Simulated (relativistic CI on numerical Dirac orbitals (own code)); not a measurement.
**Ni³⁺: relativistic CI calculation**

Ni³⁺. Computed at this level: Dirac-Coulomb-Breit CI, KLI orbitals optimised for each configuration, model QED (radiative potential, 1s self-energy scaled to tabulated hydrogen-like ionisation energies), multiplet model of photoemission in the sudden approximation in a parametric crystal field (relativistic CI on numerical Dirac orbitals, in-house).

Input:
```
atom Ni  Z=28  charge=3  electrons=25
nucleus A=58  rms_radius_fm=3.7757
hamiltonian dirac-coulomb  breit=on  qed=on  c_scale=1
orbitals kli  potential=per-configuration
slater_scale 1
correlation none
mixing on
configurations
  [Ar] 3d7
  [Ne] 3s 3p6 3d7
end
photoemission 3s T=80 lorentz=1.5 gauss=0.6
crystal_field Td 10Dq=-5050
```

Hardware: 1 CPU thread, shared host.

The program writes its results to a structured record and prints no log; tables and figures of this report are taken from that record.

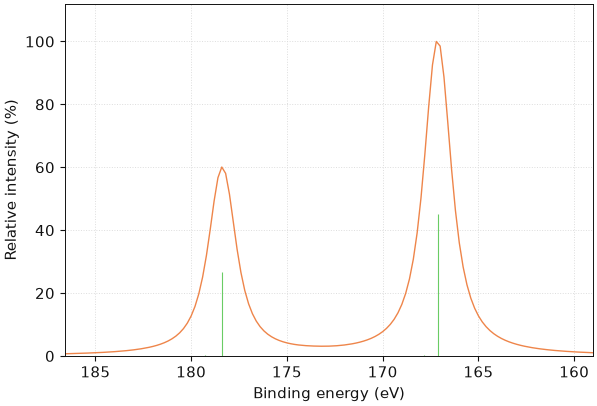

*3s photoemission of Ni IV (Ni³⁺), [Ar] 3d⁷, in a field of Td symmetry with 10Dq = −5,050 cm⁻¹. Sticks are the strongest transitions, on a scale of their own. Multiplet model: relativistic Dirac–Coulomb–Breit theory, one configuration a step, Slater integrals scaled by 1, 80 K, Voigt broadening (Lorentzian 1.5 eV, Gaussian 0.6 eV full widths), computed with a radial Dirac CI code.*

The main maxima lie at 167.1 eV (100) and 178.4 eV (60), heights in % of the largest; the centroid is at 171.3 eV. The ground state has S = 1.50.

Results in brief:

| quantity | value |
| --- | --- |
| outcome | converged |

Notes:

Limits: free-ion energies without screening by ligands, so binding energies differ from solids by tens of eV; the exchange splitting of an s hole is too large without intra-shell correlation.
